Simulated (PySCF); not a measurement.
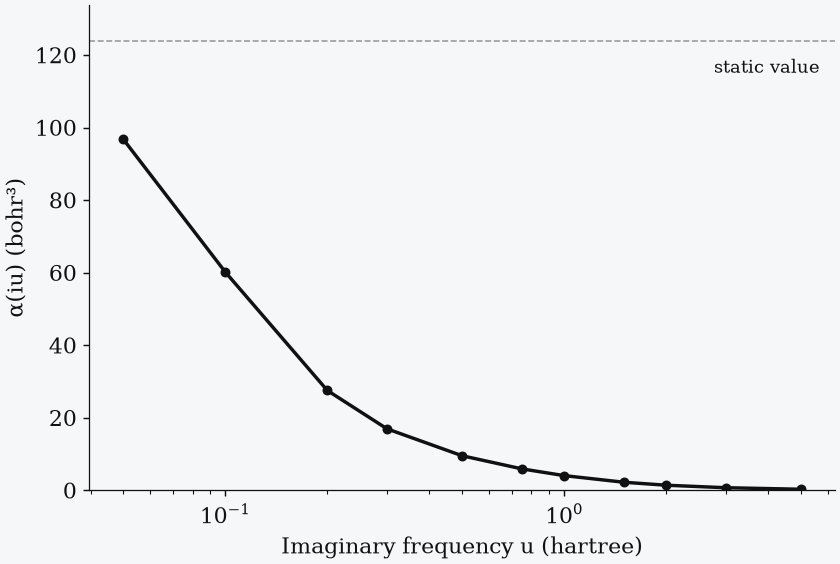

Dipole polarisability at imaginary frequency of Br⁺ ([Ar] 3d¹⁰ 4s² 4p³ 5s). Coupled response at the PBE level; PySCF, def2-TZVPPD, non-relativistic, unrestricted single determinants, no spin-orbit coupling.

### Give the static polarisability, its fall-off and C₆.

The static dipole polarisability is 124 bohr³; α(iu) falls to half of it near u = 0.097 hartree. The Casimir–Polder integral gives C₆ = 1180 hartree bohr⁶ for two such species.
